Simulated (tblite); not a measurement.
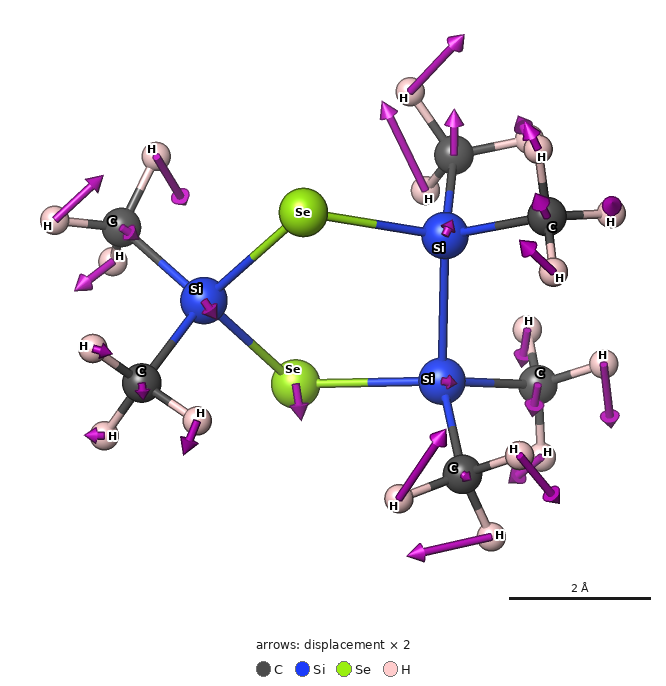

This is a relaxation of C6H18Se2Si3. The starting structure is drawn; purple arrows show the displacements, 2 times their true length. The two geometries are superimposed by the best rigid fit.

A ball-and-stick model, seen at a tilt.

These are results of tblite, GFN2-xTB geometry optimisation, gas phase, not measurements. 

### What did the optimiser do to the structure, and how much energy did it gain?

After 141 geometry steps the energy has fallen by 85.2 kJ/mol. The largest move after the best rigid fit is that of an H atom, 0.74 Å. By element the largest moves are H 0.74 Å, C 0.35 Å, Se 0.27 Å, Si 0.18 Å. Near-neighbour distances that change, for instance: Si–Si 2.237 → 2.363 Å, Se–Si 2.260 → 2.346 Å, C–Si 1.852 → 1.911 Å, Se–Si 2.277 → 2.332 Å. Among the angles between lasting bonds that change: C–Si–Si 105.4° → 114.0°, Si–Si–C 106.0° → 114.3°, Se–Si–C 113.6° → 105.9°. Among other motions, torsion angles change about C–Si by about 35°, C–Si by about 25°, C–Si by about 25°.

The GFN2-xTB geometry optimisation behind this (29 atoms in its input) took 3.1 s of wall time on one thread of Arm Neoverse V1, with a peak memory of 0.18 GiB. The host was shared with other jobs, which can slow a run.
